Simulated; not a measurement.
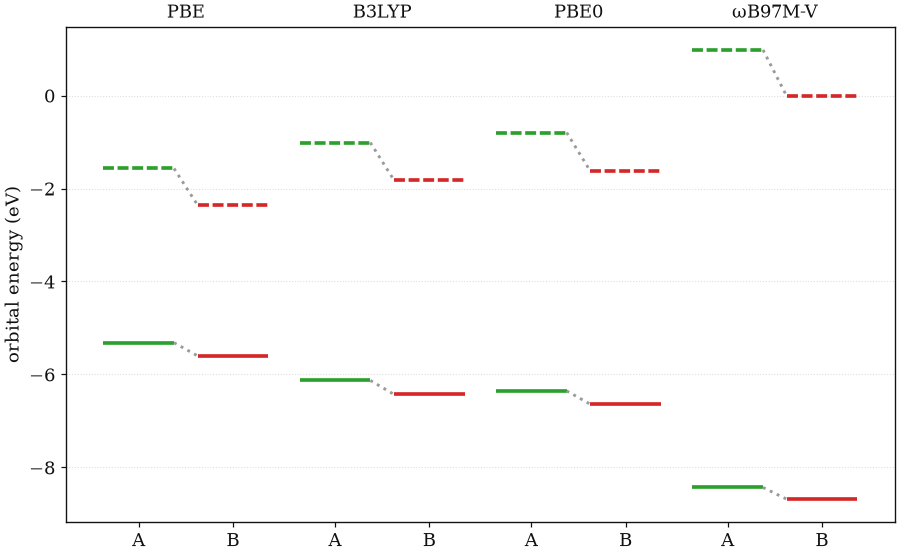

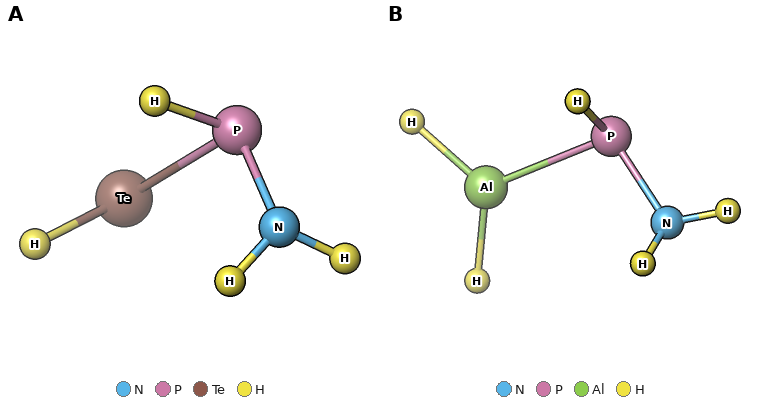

One change: A, PNH₄Te (SMILES NP[TeH]), becomes B, AlPNH₅ (SMILES N[PH][AlH2]). TeH on P is replaced by AlH₂. HOMO (solid) and LUMO (dashed) computed in def2-TZVPP at PBE0-D4/def2-TZVP geometries, both minima by their frequencies, gas phase. Empty levels above zero depend strongly on the basis.

**What does the change do to HOMO and LUMO?**

PBE: the HOMO falls by 0.28 eV, the LUMO falls by 0.79 eV, and the separation goes from 3.75 to 3.24 eV. B3LYP: the HOMO falls by 0.30 eV, the LUMO falls by 0.81 eV, and the separation goes from 5.12 to 4.61 eV. PBE0: the HOMO falls by 0.29 eV, the LUMO falls by 0.83 eV, and the separation goes from 5.56 to 5.02 eV. ωB97M-V: the HOMO falls by 0.25 eV, the LUMO falls by 0.99 eV, and the separation goes from 9.41 to 8.68 eV.

**Do the functionals agree on the effect?**

They agree on the direction for both levels; the HOMO shift lies between −0.30 and −0.25 eV and the LUMO shift between −0.99 and −0.79 eV, while the separations themselves differ by up to 5.7 eV between functionals.

Caveats: core potentials past krypton; spin-orbit coupling is left out, and with Te it can shift these values.
